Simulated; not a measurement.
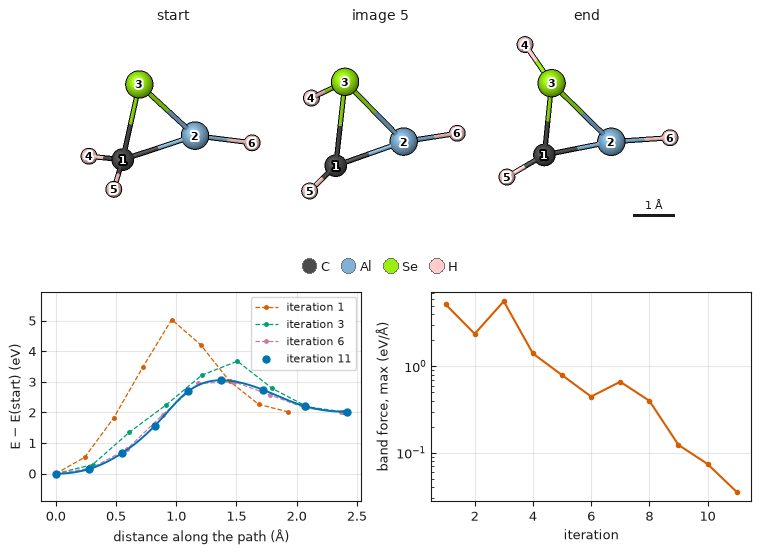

NEB run on CH$_{3}$AlSe. Images are numbered from 0 (start) to 8 (end). The plot follows the band through its iterations. A ball-and-stick model, seen at a tilt.

Method: RKS PBE-D4/def2-SVP.

The input:
```yaml
crystal:
  periodic: [false, false, false]
  atoms:
    - { symbol: C, position_ang: [-0.23074, -0.089656, -0.791312] }
    - { symbol: Al, position_ang: [0.243742, 0.429305, 1.014448] }
    - { symbol: Se, position_ang: [0.484577, -1.71527, 0.323274] }
    - { symbol: H, position_ang: [-1.272791, -0.276244, -1.110111] }
    - { symbol: H, position_ang: [0.426556, 0.094716, -1.660931] }
    - { symbol: H, position_ang: [0.390756, 1.49315, 2.178432] }
basis:
  gaussian: { orbitals: def2-SVP }
hamiltonian:
  xc: pbe
  dispersion: d4
neb:
  order_check: false
  images: 7
  f_tol: 0.05
  max_iterations: 60
  initial_path: linear
  final_atoms:
    - { symbol: C, position_ang: [0.5672643, 0.21651903, -0.80402688] }
    - { symbol: Al, position_ang: [0.37975424, 0.75517928, 0.899158] }
    - { symbol: Se, position_ang: [-0.30584008, -1.41979339, -0.14461443] }
    - { symbol: H, position_ang: [-1.78676082, -1.25190018, -0.48068352] }
    - { symbol: H, position_ang: [0.86974483, 0.24207987, -1.85809507] }
    - { symbol: H, position_ang: [0.31793752, 1.39391638, 2.34206189] }
```

Run as
```bash
dft run input.yaml --threads 1 --pin off --max-ram 2048MiB --backend cpu --events-out ev --progress --plain --runs-dir out
```

**Judge this run.**

The run is converged, with reservations. The band converged in 11 iterations. The largest component of the band force went from 5.2 to 0.035 eV/Å. The climbing image converged on the top of the path. Its curvatures weren't checked. The straight starting path can push atoms close together and costs iterations. The first iteration put the highest image at 5.04 eV. Forward barrier 3.05 eV, backward barrier 1.03 eV, with image 5 at the top; the reaction energy is +2.02 eV.

The PBE-D4/def2-SVP path search behind this (6 atoms in its input) needed 2.9 min on one thread of Arm Neoverse V1, with a peak memory of 0.14 GiB. The host was shared, and the program was a development build.
